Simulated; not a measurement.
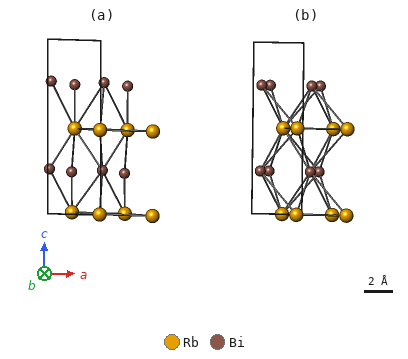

The structure of crystalline RbBi (a generated structure, set up in P1) (coarse preliminary run) before (left) and after (right) a relaxation, at one scale.

The picture is a ball-and-stick view of the cell of the calculation, repeated 2 × 1 × 1 with one cell outlined, seen along the b axis.

These are results of DFT PBE, scalar-relativistic, plane waves, PAW, not measurements.

Input
```yaml
crystal:
  lattice:
    - [1.8807828516, -3.2831757391, 0.0546246909]
    - [-5.6816062795, -3.3058411971, 0.001218859]
    - [-0.0868056361, 0.1549269931, -12.4826282544]
  atoms:
    - { symbol: Rb, position: [0.4570746381, 0.4740515979, 0.0120745893] }
    - { symbol: Rb, position: [0.5106942008, 0.5014206273, 0.491872985] }
    - { symbol: Rb, position: [-0.0187752012, 0.0165170369, 0.0039171447] }
    - { symbol: Rb, position: [-0.010850439, 0.0212741148, 0.4880294313] }
    - { symbol: Bi, position: [0.5115672933, 0.8076532499, 0.7436167324] }
    - { symbol: Bi, position: [0.4518603525, 0.8596085237, 0.2436309173] }
    - { symbol: Bi, position: [1.0660571288, 0.3021578801, 0.7599054052] }
    - { symbol: Bi, position: [1.0323720266, 0.3506503027, 0.2569527948] }
basis:
  ecutwfc: 420
kpoints:
  mp_grid: { grid: [6, 4, 2] }
hamiltonian:
  xc: pbe
scf:
  occupations: { method: gaussian, width: 0.2 }
  lower_state_search: "off"
output:
  forces: true
  stress: true
  eigenvalues: true
relax:
  adjacent_minimum: "off"
  f_tol: 0.025
  max_steps: 60
  cell: { stress_tol: 0.25 }
```

Run as
```bash
dft run input.yaml --threads 1 --pin off --max-ram 2048MiB --backend cpu --events-out ev --progress --plain --runs-dir out
```

Question: Summarise the run.

Answer: The run was cut off at its time limit before the relaxation converged, so the last structure is only a point on the way. After 4 geometry steps the energy has fallen by 1.012 eV per cell of the calculation. The largest force component goes from 0.49 to 0.2 eV/Å. Pressure: 0.53 GPa at the start and −0.25 GPa at the end. The atom that moves furthest relative to the cell is Rb1 (0.65 Å roughly along [3 1 0]). Largest moves by element: Rb 0.65 Å, Bi 0.62 Å. The volume changes by +0.8 %, with a 3.784 → 3.580 Å (−5.4 %), b 6.573 → 7.124 Å (+8.4 %), c 12.484 → 12.272 Å (−1.7 %), β 91.6° → 90.3°. Near-neighbour distances that change, for instance: Rb1–Bi5 5.732 → 4.567 Å, Rb1–Rb3 3.516 → 4.411 Å, Rb1–Bi6 5.334 → 4.516 Å, Rb2–Bi6 5.346 → 4.533 Å. Bond angles that change, for instance: Rb1–Bi6–Rb4 144.8° → 167.6°, Rb1–Bi5–Rb4 145.9° → 166.1°, Rb1–Bi8–Rb4 148.0° → 167.8°. The space group stays P1 (No. 1). The run took 4.4 min on 1 thread of Arm Neoverse V2 (shared host), peak memory 0.66 GiB.
